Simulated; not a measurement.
# SiHOF$_{3}$: one change and its effect

System: SiHOF$_{3}$, SMILES O[Si](F)(F)F.
Method of run 1: RKS PBE0-D4/def2-TZVPP.

The geometry comes from this level: PBE0-D4/def2-TZVP. Text and figures count atoms from 1; the logs count them from 0 in places.

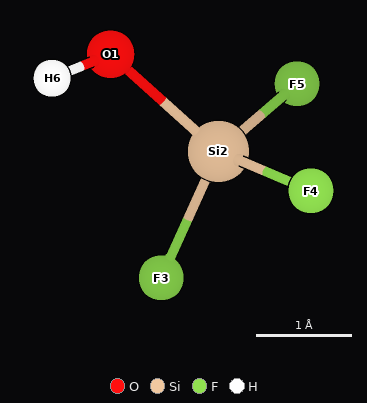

Figure 1. The structure as given in the input (ball-and-stick view, seen at a tilt; atoms are numbered from 1 in the order of the input). Bond lengths as drawn: F–Si 1.56 to 1.57 Å, H–O 0.96 Å and O–Si 1.60 Å.

### The input, run 1
```yaml
crystal:
  periodic: [false, false, false]
  atoms:
    - {symbol: O, position_ang: [-0.219787, 0.531710, 1.122367]}
    - {symbol: Si, position_ang: [0.217851, -0.093366, -0.288655]}
    - {symbol: F, position_ang: [-0.639065, 0.464289, -1.482854]}
    - {symbol: F, position_ang: [0.075550, -1.658655, -0.320696]}
    - {symbol: F, position_ang: [1.718478, 0.281147, -0.527359]}
    - {symbol: H, position_ang: [-1.111026, 0.410876, 1.450996]}
basis:
  gaussian: {orbitals: def2-TZVPP}
hamiltonian: {xc: pbe0, dispersion: d4}
output: {orbitals: {seedname: orbitals}}
```

Hardware: 2 CPU threads, shared host.

### Output (run 1)
```
Functional definition: PBE0
  parameter a = 0.25
  parameter kappa = 0.804
  parameter beta = 0.06672455060314922
  exchange = (1 - a)*pbe_x(kappa = kappa, mu = beta*pi^2/3) + a*exact_x
  correlation = pbe_c(beta = beta)
969 factors; their error is unknown
mean field evaluation 1: about -18083.8885 eV, gradient 6.9e1 eV
mean field evaluation 2: about -18076.9918 eV, gradient 9.6e1 eV
mean field evaluation 4: about -18090.3890 eV, gradient 3.3e0 eV
mean field evaluation 8: about -18090.4568 eV, gradient 2.1e-2 eV
mean field -18090.45679140 eV, -664.8120249320 hartree, gradient 5.5e-5 eV, S^2 0.000000; 0 other end points of the search recorded, 0 dependent functions left out
reference -18090.45681266 eV, -664.8120257131 hartree; 25, 25 occupied and 155, 155 virtual orbitals, 969 factors
Total energy: -18090.54485512 eV, -664.8152612139 hartree
```

Run 2 used a changed input.

### The two runs side by side

```csv
quantity,run 1,run 2
outcome,converged,converged
total energy (hartree),−664.815261,−664.211689
HOMO (eV),−10.70,−10.48
LUMO (eV),0.18,0.66
basis functions,180,79
wall time (shared host),1.4 s,0.6 s
```

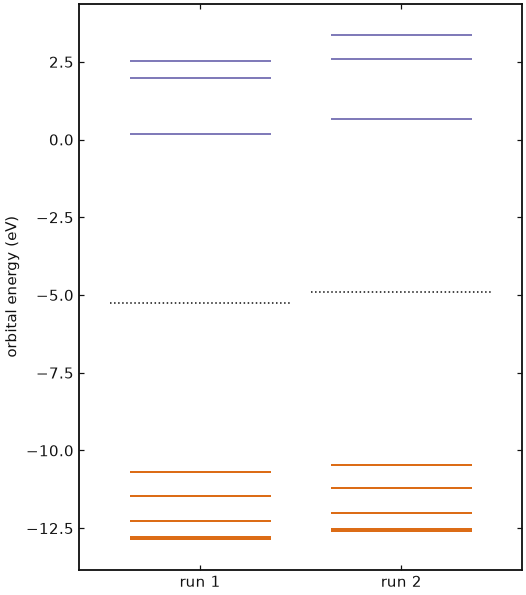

Figure 2. The five highest filled and three lowest empty orbital energies of the two runs; the dotted lines part filled from empty levels. The HOMO–LUMO gap is 10.88 eV in run 1 and 11.14 eV in run 2.

What was changed in the input?

The change (lines with − go, lines with + come):
```diff
-  gaussian: {orbitals: def2-TZVPP}
+  gaussian: {orbitals: def2-SVP}
```

The total energy of run 2 is 378.7 kcal/mol higher, which measures the change of settings and not a stability. The HOMO goes from −10.70 to −10.48 eV. The LUMO goes from 0.18 to 0.66 eV. The basis functions go from 180 to 79.

### Output (run 2)
```
Functional definition: PBE0
  parameter a = 0.25
  parameter kappa = 0.804
  parameter beta = 0.06672455060314922
  exchange = (1 - a)*pbe_x(kappa = kappa, mu = beta*pi^2/3) + a*exact_x
  correlation = pbe_c(beta = beta)
731 factors; integrals over basis functions are off by at most 7.8e-4 eV
mean field evaluation 1: about -18068.1813 eV, gradient 6.1e1 eV
mean field evaluation 2: about -18063.5182 eV, gradient 8.1e1 eV
mean field evaluation 4: about -18073.9731 eV, gradient 2.1e0 eV
mean field evaluation 8: about -18074.0327 eV, gradient 1.2e-1 eV
mean field evaluation 16: about -18074.0328 eV, gradient 1.3e-5 eV
mean field -18074.03275550 eV, -664.2084527453 hartree, gradient 1.3e-5 eV, S^2 0.000000; 0 other end points of the search recorded, 0 dependent functions left out
reference -18074.03277414 eV, -664.2084534304 hartree; 25, 25 occupied and 54, 54 virtual orbitals, 731 factors
Total energy: -18074.12081661 eV, -664.2116889311 hartree
```
